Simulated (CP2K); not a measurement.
# Cyanate: bond lengths and angles

Cyanate (CNO, charge −1), its geometry optimised with PBE in CP2K.

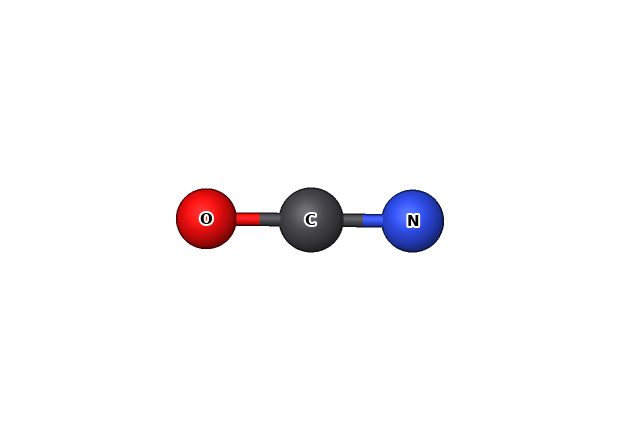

Among the bonds the shortest is a C–N bond with 1.204 Å, the longest an O–C bond with 1.244 Å.

| bond | length (Å) |
| --- | --- |
| O–C | 1.244 |
| C–N | 1.204 |

| angle | degrees |
| --- | --- |
| O–C–N | 180.0 |

The run (CP2K, relaxation, PBE, CNO, 3 atoms, charge -1, basis TZV2P-MOLOPT) took 96 s on 2 threads of Arm Neoverse V1, shared host.
